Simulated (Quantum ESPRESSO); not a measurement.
# 2H-MoSe2, 1 layer: a series in biaxial strain, part 2 of 7

Wanted: a table for 2H-MoSe2, 1 layer against biaxial strain, and what can be fitted to it.

Quantum ESPRESSO 7.5; plane-wave DFT, PBE, GBRV ultrasoft pseudopotentials.

So far. Step 2 (Relaxing cell and ions of the reference):  The last row is no step: it is a fresh SCF in the final cell with a new plane-wave basis, +0 meV from the row before.

### Step 3. Relaxation with pw.x, -4 %

The input, m0.relax.in:

```
&control
  prefix = 'm0.relax'
  outdir = './out'
  pseudo_dir = './pseudo'
  nstep = 40
  forc_conv_thr = 0.0003
  calculation = 'relax'
  tstress = .true.
/
&system
  ibrav = 0
  nat = 3
  ntyp = 2
  ecutwfc = 50
  ecutrho = 250
  occupations = 'smearing'
  smearing = 'fd'
  degauss = 0.002
/
&electrons
  conv_thr = 1e-09
  mixing_beta = 0.4
  electron_maxstep = 120
  mixing_mode = 'plain'
/
&ions
/
ATOMIC_SPECIES
  Se  78.9710  se_pbe_v1.uspp.F.UPF
  Mo  95.9500  mo_pbe_v1.uspp.F.UPF
CELL_PARAMETERS angstrom
  3.18560168544000 0.00000000000000 0.00000000000000
  -1.59280084224000 2.75881198560000 0.00000000000000
  0.00000000000000 0.00000000000000 18.53106367400000
ATOMIC_POSITIONS crystal
  Se  0.333333333300 0.666666666700 0.409929384600
  Mo  0.000000000000 0.000000000000 0.500000000000
  Se  0.333333333300 0.666666666700 0.590070615400
K_POINTS automatic
  12 12 1 0 0 0
```

The run is started by

```
> OMP_NUM_THREADS=1 mpirun -n 4 pw.x -nk 4 -in m0.relax.in > m0.relax.out
```

Output:

```text
[banner, memory and clock lines left out]
Program PWSCF v.7.5 starts
[citation notice left out]

[...]
Message from routine setup:
[...]
bravais-lattice index     =            0
     lattice parameter (alat)  =       6.0199  a.u.
     unit-cell volume          =    1099.0325 (a.u.)^3
     number of atoms/cell      =            3
     number of atomic types    =            2
     number of electrons       =        26.00
     number of Kohn-Sham states=           17
     kinetic-energy cutoff     =      50.0000  Ry
     charge density cutoff     =     250.0000  Ry
     scf convergence threshold =      1.0E-09
     mixing beta               =       0.4000
     number of iterations used =            8  plain     mixing
     energy convergence thresh.=      1.0E-04
     force convergence thresh. =      3.0E-04
     Exchange-correlation= SLA  PW   PBE  PBE
                           (   1   4   3   4   0   0   0)
     nstep                     =           40

[...]
PseudoPot. # 1 for Se read from file:
     ./pseudo/se_pbe_v1.uspp.F.UPF
     Pseudo is Ultrasoft + core correction, Zval =  6.0
     Generated by new atomic code, or converted to UPF format
     Using radial grid of  877 points,  6 beta functions with:
                l(1) =   0
                l(2) =   0
                l(3) =   1
                l(4) =   1
                l(5) =   2
                l(6) =   2
     Q(r) pseudized with  8 coefficients,  rinner =    1.300   1.300   1.300
                                                       1.300   1.300

     PseudoPot. # 2 for Mo read from file:
     ./pseudo/mo_pbe_v1.uspp.F.UPF
     Pseudo is Ultrasoft + core correction, Zval = 14.0
     Generated by new atomic code, or converted to UPF format
     Using radial grid of  889 points,  6 beta functions with:
                l(1) =   0
                l(2) =   0
                l(3) =   1
                l(4) =   1
                l(5) =   2
                l(6) =   2
     Q(r) pseudized with  6 coefficients,  rinner =    1.000   1.000   1.000
                                                       1.000   1.000

     atomic species   valence    mass     pseudopotential
     Se                6.00    78.97100     Se( 1.00)
     Mo               14.00    95.95000     Mo( 1.00)

     12 Sym. Ops. (no inversion) found

[...]
number of k points=    19  Fermi-Dirac smearing, width (Ry)=  0.0020
[...]
Dense  grid:    73293 G-vectors     FFT dimensions: (  32,  32, 180)

     Smooth grid:    52579 G-vectors     FFT dimensions: (  27,  27, 160)

     Initial potential from superposition of free atoms

     starting charge      25.9988, renormalised to      26.0000

     negative rho (up, down):  2.225E-03 0.000E+00
     Starting wfcs are   21 randomized atomic wfcs

     per-process dynamical memory:    57.7 Mb

     Self-consistent Calculation

     iteration #  1     ecut=    50.00 Ry     beta= 0.40
     Davidson diagonalization with overlap
     ethr =  1.00E-02,  avg # of iterations =  2.0

     negative rho (up, down):  2.286E-03 0.000E+00

     total energy              =    -226.56566736 Ry
     estimated scf accuracy    <       0.28999518 Ry

     iteration #  2     ecut=    50.00 Ry     beta= 0.40
[...]
negative rho (up, down):  2.194E-03 0.000E+00

[...]
total energy              =    -226.59462139 Ry
     estimated scf accuracy    <       0.76050951 Ry

     iteration #  3     ecut=    50.00 Ry     beta= 0.40
[...]
negative rho (up, down):  2.201E-03 0.000E+00

[...]
total energy              =    -226.67909521 Ry
     estimated scf accuracy    <       0.00905999 Ry

     iteration #  4     ecut=    50.00 Ry     beta= 0.40
[...]
negative rho (up, down):  2.223E-03 0.000E+00

[...]
total energy              =    -226.68123423 Ry
     estimated scf accuracy    <       0.00652343 Ry

     iteration #  5     ecut=    50.00 Ry     beta= 0.40
[...]
negative rho (up, down):  2.236E-03 0.000E+00

[...]
total energy              =    -226.68208295 Ry
     estimated scf accuracy    <       0.00026014 Ry

     iteration #  6     ecut=    50.00 Ry     beta= 0.40
[...]
negative rho (up, down):  2.241E-03 0.000E+00

[...]
total energy              =    -226.68218689 Ry
     estimated scf accuracy    <       0.00001614 Ry

     iteration #  7     ecut=    50.00 Ry     beta= 0.40
[...]
negative rho (up, down):  2.246E-03 0.000E+00

[...]
total energy              =    -226.68219598 Ry
     estimated scf accuracy    <       0.00000223 Ry

     iteration #  8     ecut=    50.00 Ry     beta= 0.40
[...]
negative rho (up, down):  2.247E-03 0.000E+00

[...]
total energy              =    -226.68219656 Ry
     estimated scf accuracy    <       0.00000012 Ry

     iteration #  9     ecut=    50.00 Ry     beta= 0.40
[...]
negative rho (up, down):  2.248E-03 0.000E+00

[...]
total energy              =    -226.68219669 Ry
     estimated scf accuracy    <       0.00000003 Ry

     iteration # 10     ecut=    50.00 Ry     beta= 0.40
[...]
negative rho (up, down):  2.249E-03 0.000E+00

[...]
total energy              =    -226.68219670 Ry
     estimated scf accuracy    <          2.4E-09 Ry

     iteration # 11     ecut=    50.00 Ry     beta= 0.40
[...]
negative rho (up, down):  2.249E-03 0.000E+00

[...]
End of self-consistent calculation

          k = 0.0000 0.0000 0.0000 (  6583 PWs)   bands (ev):

   -60.2075 -34.4474 -34.1428 -34.1428 -14.1642 -13.0907  -5.2927  -1.6800
    -1.5826  -1.5826  -0.4875  -0.4875  -0.0727   3.7674   3.7674   4.0227
     4.0227

          k = 0.0000 0.0962 0.0000 (  6557 PWs)   bands (ev):

   -60.2050 -34.4419 -34.1683 -34.1485 -14.0533 -13.0291  -5.1601  -1.9251
    -1.8519  -1.4699  -0.6654  -0.4149  -0.0750   3.4475   3.4902   3.8500
     3.9232

[...]
the Fermi energy is     1.0962 ev

!    total energy              =    -226.68219670 Ry
     estimated scf accuracy    <          2.3E-10 Ry
     smearing contrib. (-TS)   =      -0.00000000 Ry
     internal energy E=F+TS    =    -226.68219670 Ry

     The total energy is F=E-TS. E is the sum of the following terms:
     one-electron contribution =    -961.82122145 Ry
     hartree contribution      =     482.92945474 Ry
     xc contribution           =     -79.00053253 Ry
     ewald contribution        =     331.21010254 Ry

     convergence has been achieved in  11 iterations

     negative rho (up, down):  2.249E-03 0.000E+00

     Forces acting on atoms (cartesian axes, Ry/au):

     atom    1 type  1   force =     0.00000000    0.00000000   -0.03326867
     atom    2 type  2   force =     0.00000000    0.00000000    0.00000000
     atom    3 type  1   force =     0.00000000    0.00000000    0.03326867

     Total force =     0.047049     Total SCF correction =     0.000009

     Computing stress (Cartesian axis) and pressure

     negative rho (up, down):  2.249E-03 0.000E+00
          total   stress  (Ry/bohr**3)                   (kbar)     P=       39.22
   0.00030476  -0.00000000   0.00000000           44.83       -0.00        0.00
  -0.00000000   0.00030476   0.00000000           -0.00       44.83        0.00
   0.00000000  -0.00000000   0.00019040            0.00       -0.00       28.01

     BFGS Geometry Optimization
     Energy error            =      2.2E-03 Ry
     Gradient error          =      3.3E-02 Ry/Bohr

     number of scf cycles    =   1
     number of bfgs steps    =   0

     energy             new  =    -226.6821967003 Ry

     new trust radius        =       0.0332686666 bohr
     new conv_thr            =       0.0000000010 Ry

ATOMIC_POSITIONS (crystal)
Se               0.3333333333        0.6666666667        0.4089793571
Mo               0.0000000000        0.0000000000        0.5000000000
Se               0.3333333333        0.6666666667        0.5910206429

[...]
NEW-OLD atomic charge density approx. for the potential

     negative rho (up, down):  2.235E-03 0.000E+00

     per-process dynamical memory:    62.0 Mb

[...]
!    total energy              =    -226.68399074 Ry
[...]
Total force =     0.029348     Total SCF correction =     0.000035
[...]
number of bfgs steps    =   1
[...]
energy             new  =    -226.6839907412 Ry
[...]
new trust radius        =       0.0365955332 bohr
[...]
!    total energy              =    -226.68502603 Ry
[...]
Total force =     0.010818     Total SCF correction =     0.000020
[...]
number of bfgs steps    =   2
[...]
energy             new  =    -226.6850260252 Ry
[...]
new trust radius        =       0.0213645745 bohr
[...]
!    total energy              =    -226.68519539 Ry
[...]
Total force =     0.000445     Total SCF correction =     0.000013
[...]
number of bfgs steps    =   3
[...]
energy             new  =    -226.6851953878 Ry
[...]
new trust radius        =       0.0009162141 bohr
[...]
Self-consistent Calculation

     iteration #  1     ecut=    50.00 Ry     beta= 0.40
     Davidson diagonalization with overlap
     ethr =  1.00E-06,  avg # of iterations =  2.0

     Threshold (ethr) on eigenvalues was too large:
     Diagonalizing with lowered threshold

     Davidson diagonalization with overlap
     ethr =  2.98E-10,  avg # of iterations =  5.3

     negative rho (up, down):  2.230E-03 0.000E+00

     total energy              =    -226.68519563 Ry
     estimated scf accuracy    <       0.00000013 Ry

[...]
iteration #  6     ecut=    50.00 Ry     beta= 0.40
[...]
negative rho (up, down):  2.231E-03 0.000E+00

[...]
End of self-consistent calculation

          k = 0.0000 0.0000 0.0000 (  6583 PWs)   bands (ev):

   -60.1938 -34.4161 -34.1052 -34.1052 -14.0061 -13.0650  -5.1408  -1.7669
    -1.3063  -1.3063  -0.2579  -0.2579  -0.1751   3.7708   3.7708   3.9344
     3.9344

          k = 0.0000 0.0962 0.0000 (  6557 PWs)   bands (ev):

   -60.1913 -34.4110 -34.1299 -34.1108 -13.8967 -12.9993  -5.0059  -1.9465
    -1.5803  -1.1956  -0.4341  -0.2612  -0.1653   3.3962   3.4387   3.7687
     3.9103

[...]
the Fermi energy is     1.2279 ev

!    total energy              =    -226.68519568 Ry
     estimated scf accuracy    <          2.6E-12 Ry
     smearing contrib. (-TS)   =      -0.00000000 Ry
     internal energy E=F+TS    =    -226.68519568 Ry

     The total energy is F=E-TS. E is the sum of the following terms:
     one-electron contribution =    -949.25407257 Ry
     hartree contribution      =     476.68244797 Ry
     xc contribution           =     -78.92135894 Ry
     ewald contribution        =     324.80778786 Ry

     convergence has been achieved in   6 iterations

     negative rho (up, down):  2.231E-03 0.000E+00

     Forces acting on atoms (cartesian axes, Ry/au):

     atom    1 type  1   force =    -0.00000000    0.00000000   -0.00000603
     atom    2 type  2   force =     0.00000000    0.00000000    0.00000000
     atom    3 type  1   force =     0.00000000    0.00000000    0.00000603

     Total force =     0.000009     Total SCF correction =     0.000002
     SCF correction compared to forces is large: reduce conv_thr to get better values

     Computing stress (Cartesian axis) and pressure

     negative rho (up, down):  2.231E-03 0.000E+00
          total   stress  (Ry/bohr**3)                   (kbar)     P=       22.84
   0.00023320  -0.00000000   0.00000000           34.31       -0.00        0.00
  -0.00000000   0.00023320   0.00000000           -0.00       34.31        0.00
   0.00000000  -0.00000000  -0.00000068            0.00       -0.00       -0.10

     Energy error            =      2.9E-07 Ry
     Gradient error          =      6.0E-06 Ry/Bohr

     bfgs converged in   5 scf cycles and   4 bfgs steps
     (criteria: energy <  1.0E-04 Ry, force <  3.0E-04 Ry/Bohr)

     End of BFGS Geometry Optimization

     Final energy             =    -226.6851956821 Ry

     File ./out/m0.relax.bfgs deleted, as requested
Begin final coordinates

ATOMIC_POSITIONS (crystal)
Se               0.3333333333        0.6666666667        0.4072980716
Mo              -0.0000000000       -0.0000000000        0.5000000000
Se               0.3333333333        0.6666666667        0.5927019284
End final coordinates

[...]
```

Wall time 68 s (4 MPI ranks of Arm Neoverse V1, shared host); peak memory 0.57 GiB.

Relaxation path:

| step | energy less that of the first step (eV) | largest force (eV/Å) |
| --- | --- | --- |
| 1 | 0.0000 | 0.8554 |
| 2 | -0.0244 | 0.5336 |
| 3 | -0.0385 | 0.1967 |
| 4 | -0.0408 | 0.0081 |
| 5 | -0.0408 | 0.0002 |

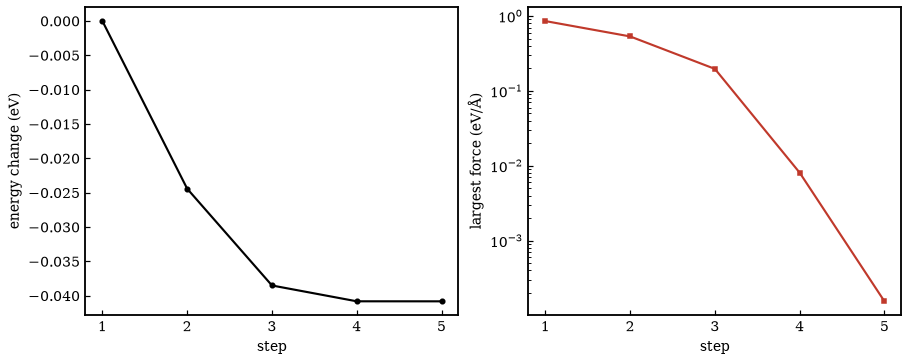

Energy and largest force along the relaxation.

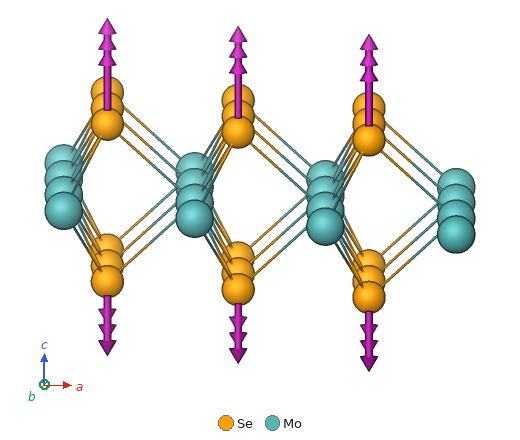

Displacements in the relaxation, exaggerated; the longest in the cell stands for 0.05 Å. Bonds to atoms that aren't drawn are left out. 3×3×1 cells are drawn. Some periodic images of atoms are drawn too.

The atoms that moved most (Å):

| atom | dx | dy | dz | length |
| --- | --- | --- | --- | --- |
| Se1 | 0.000 | 0.000 | -0.049 | 0.049 |
| Se3 | 0.000 | 0.000 | 0.049 | 0.049 |

Final coordinates:

```xyz
3
Lattice="3.1856 0.0000 0.0000 -1.5928 2.7588 0.0000 0.0000 0.0000 18.5311" Properties=species:S:1:pos:R:3
Se    0.0000    1.8392    7.5477
Mo    0.0000    0.0000    9.2655
Se    0.0000    1.8392   10.9834
```

The relaxation lowers the energy by 14 meV an atom.

This step gave:

| Quantity | Value |
| --- | --- |
| free energy | -3084.2092 eV |
| Fermi energy | 1.228 eV |

### Step 4. Self-consistent run, -4 %

The self-consistent run of this member.

The input, m0.scf.in:

```
&control
  prefix = 'm0.scf'
  outdir = './out'
  pseudo_dir = './pseudo'
  calculation = 'scf'
  tprnfor = .true.
/
&system
  ibrav = 0
  nat = 3
  ntyp = 2
  ecutwfc = 40
  ecutrho = 200
  occupations = 'smearing'
  smearing = 'fd'
  degauss = 0.002
  nbnd = 17
/
&electrons
  conv_thr = 1e-09
  mixing_beta = 0.4
  electron_maxstep = 120
  mixing_mode = 'plain'
/
ATOMIC_SPECIES
  Se  78.9710  se_pbe_v1.uspp.F.UPF
  Mo  95.9500  mo_pbe_v1.uspp.F.UPF
CELL_PARAMETERS angstrom
  3.18560168544000 0.00000000000000 0.00000000000000
  -1.59280084224000 2.75881198560000 0.00000000000000
  0.00000000000000 0.00000000000000 18.53106367400000
ATOMIC_POSITIONS crystal
  Se  0.333333333300 0.666666666700 0.407298071600
  Mo  0.000000000000 0.000000000000 0.500000000000
  Se  0.333333333300 0.666666666700 0.592701928400
K_POINTS automatic
  12 12 1 0 0 0
```

The run is started by

```
> OMP_NUM_THREADS=1 mpirun -n 4 pw.x -nk 4 -in m0.scf.in > m0.scf.out
```

Output:

```text
[banner, memory and clock lines left out]
Program PWSCF v.7.5 starts
[citation notice left out]

[...]
Message from routine setup:
[...]
bravais-lattice index     =            0
     lattice parameter (alat)  =       6.0199  a.u.
     unit-cell volume          =    1099.0325 (a.u.)^3
     number of atoms/cell      =            3
     number of atomic types    =            2
     number of electrons       =        26.00
     number of Kohn-Sham states=           17
     kinetic-energy cutoff     =      40.0000  Ry
     charge density cutoff     =     200.0000  Ry
     scf convergence threshold =      1.0E-09
     mixing beta               =       0.4000
     number of iterations used =            8  plain     mixing
     Exchange-correlation= SLA  PW   PBE  PBE
                           (   1   4   3   4   0   0   0)

[...]
PseudoPot. # 1 for Se read from file:
     ./pseudo/se_pbe_v1.uspp.F.UPF
     Pseudo is Ultrasoft + core correction, Zval =  6.0
     Generated by new atomic code, or converted to UPF format
     Using radial grid of  877 points,  6 beta functions with:
                l(1) =   0
                l(2) =   0
                l(3) =   1
                l(4) =   1
                l(5) =   2
                l(6) =   2
     Q(r) pseudized with  8 coefficients,  rinner =    1.300   1.300   1.300
                                                       1.300   1.300

     PseudoPot. # 2 for Mo read from file:
     ./pseudo/mo_pbe_v1.uspp.F.UPF
     Pseudo is Ultrasoft + core correction, Zval = 14.0
     Generated by new atomic code, or converted to UPF format
     Using radial grid of  889 points,  6 beta functions with:
                l(1) =   0
                l(2) =   0
                l(3) =   1
                l(4) =   1
                l(5) =   2
                l(6) =   2
     Q(r) pseudized with  6 coefficients,  rinner =    1.000   1.000   1.000
                                                       1.000   1.000

     atomic species   valence    mass     pseudopotential
     Se                6.00    78.97100     Se( 1.00)
     Mo               14.00    95.95000     Mo( 1.00)

     12 Sym. Ops. (no inversion) found

[...]
number of k points=    19  Fermi-Dirac smearing, width (Ry)=  0.0020
[...]
Dense  grid:    52579 G-vectors     FFT dimensions: (  27,  27, 160)

     Smooth grid:    37461 G-vectors     FFT dimensions: (  25,  25, 144)

     Initial potential from superposition of free atoms

     starting charge      25.9988, renormalised to      26.0000

     negative rho (up, down):  2.267E-03 0.000E+00
     Starting wfcs are   21 randomized atomic wfcs

     per-process dynamical memory:    42.6 Mb

     Self-consistent Calculation

     iteration #  1     ecut=    40.00 Ry     beta= 0.40
     Davidson diagonalization with overlap
     ethr =  1.00E-02,  avg # of iterations =  2.0

     negative rho (up, down):  2.339E-03 0.000E+00

     total energy              =    -226.55871279 Ry
     estimated scf accuracy    <       0.30454332 Ry

     iteration #  2     ecut=    40.00 Ry     beta= 0.40
[...]
negative rho (up, down):  2.267E-03 0.000E+00

[...]
total energy              =    -226.57957914 Ry
     estimated scf accuracy    <       0.95244911 Ry

     iteration #  3     ecut=    40.00 Ry     beta= 0.40
[...]
negative rho (up, down):  2.277E-03 0.000E+00

[...]
total energy              =    -226.68070283 Ry
     estimated scf accuracy    <       0.00926185 Ry

     iteration #  4     ecut=    40.00 Ry     beta= 0.40
[...]
negative rho (up, down):  2.297E-03 0.000E+00

[...]
total energy              =    -226.68296061 Ry
     estimated scf accuracy    <       0.00831790 Ry

     iteration #  5     ecut=    40.00 Ry     beta= 0.40
[...]
negative rho (up, down):  2.312E-03 0.000E+00

[...]
total energy              =    -226.68400814 Ry
     estimated scf accuracy    <       0.00028049 Ry

     iteration #  6     ecut=    40.00 Ry     beta= 0.40
[...]
negative rho (up, down):  2.318E-03 0.000E+00

[...]
total energy              =    -226.68411577 Ry
     estimated scf accuracy    <       0.00001260 Ry

     iteration #  7     ecut=    40.00 Ry     beta= 0.40
[...]
negative rho (up, down):  2.324E-03 0.000E+00

[...]
total energy              =    -226.68412431 Ry
     estimated scf accuracy    <       0.00000328 Ry

     iteration #  8     ecut=    40.00 Ry     beta= 0.40
[...]
negative rho (up, down):  2.325E-03 0.000E+00

[...]
total energy              =    -226.68412496 Ry
     estimated scf accuracy    <       0.00000017 Ry

     iteration #  9     ecut=    40.00 Ry     beta= 0.40
[...]
negative rho (up, down):  2.327E-03 0.000E+00

[...]
total energy              =    -226.68412517 Ry
     estimated scf accuracy    <       0.00000003 Ry

     iteration # 10     ecut=    40.00 Ry     beta= 0.40
[...]
negative rho (up, down):  2.327E-03 0.000E+00

[...]
total energy              =    -226.68412518 Ry
     estimated scf accuracy    <          3.2E-09 Ry

     iteration # 11     ecut=    40.00 Ry     beta= 0.40
[...]
negative rho (up, down):  2.328E-03 0.000E+00

[...]
End of self-consistent calculation

          k = 0.0000 0.0000 0.0000 (  4619 PWs)   bands (ev):

   -60.1940 -34.4153 -34.1044 -34.1044 -14.0054 -13.0642  -5.1401  -1.7660
    -1.3056  -1.3056  -0.2572  -0.2572  -0.1741   3.7716   3.7716   3.9354
     3.9354

          k = 0.0000 0.0962 0.0000 (  4649 PWs)   bands (ev):

   -60.1916 -34.4102 -34.1291 -34.1100 -13.8959 -12.9984  -5.0052  -1.9457
    -1.5796  -1.1948  -0.4334  -0.2605  -0.1643   3.3974   3.4396   3.7697
     3.9111

[...]
the Fermi energy is     1.2286 ev

!    total energy              =    -226.68412518 Ry
     estimated scf accuracy    <          4.0E-10 Ry
     smearing contrib. (-TS)   =      -0.00000000 Ry
     internal energy E=F+TS    =    -226.68412518 Ry

     The total energy is F=E-TS. E is the sum of the following terms:
     one-electron contribution =    -949.25314041 Ry
     hartree contribution      =     476.68338508 Ry
     xc contribution           =     -78.92215760 Ry
     ewald contribution        =     324.80778775 Ry

     convergence has been achieved in  11 iterations

     negative rho (up, down):  2.328E-03 0.000E+00

     Forces acting on atoms (cartesian axes, Ry/au):

     atom    1 type  1   force =     0.00000000    0.00000000   -0.00000123
     atom    2 type  2   force =     0.00000000    0.00000000    0.00000000
     atom    3 type  1   force =     0.00000000    0.00000000    0.00000123

     Total force =     0.000002     Total SCF correction =     0.000001
     SCF correction compared to forces is large: reduce conv_thr to get better values

[...]
```

The job ended after 11 s (4 MPI ranks; peak memory 0.35 GiB).

Numbers from this step:

| Property | Result |
| --- | --- |
| free energy | -3084.1946 eV |
| Fermi energy | 1.229 eV |
| valence top, on the run's zero | 0.5857 eV |
| conduction bottom, on the run's zero | 1.984 eV |
| gap by band count | 1.398 eV |

(Part 2 of 7 ends here.)

[Logs are printed without paths, hosts, clocks, repeated set-up lines and the standing remarks that a program may print on its own settings, such as how far it seeks lower states.]

[Hosts, paths, dates, database ids (printed as entryN), source tags and the programs' standing remarks are cut or masked in the printed files.]

[Maps of the electrostatic potential energy from the unnamed code leave out the sawtooth potential of an applied field or a dipole correction, so their vacuum need not be flat; planar profiles and work functions include it.]
